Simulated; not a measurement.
Z = 103.5 with 103 electrons in the configuration [Rn] 5f14 6d1 7s2 (high spin). Method: scalar-relativistic Kohn-Sham, PBE, spin-polarised, spherical densities, finite nucleus; computed with the in-house radial solver.

```
Z 103.5
configuration [Rn] 5f14 6d1 7s2
relativity scalar-relativistic
functional pbe,pbe
spin polarised
nucleus finite rms 5.9532 fm
c 137.035999084
```

Wanted: the electron density ρ(r) on a logarithmic scale.

The density falls from 6.0×10⁶ electrons/bohr³ at the inner end (r = 0.00048 bohr) to 0.001 at r = 4.77 bohr, a common measure of the size of an atom or ion. The steps in the slope mark the shells; the radial density has its minima at 0.014, 0.063, 0.17 and 0.48 bohr.

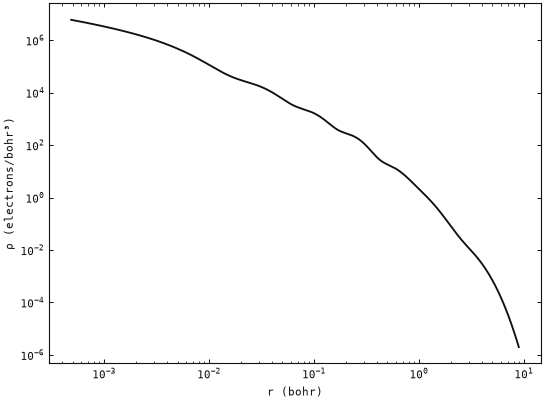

The run behind this took 0.51 s of wall time on one thread (processor not recorded).
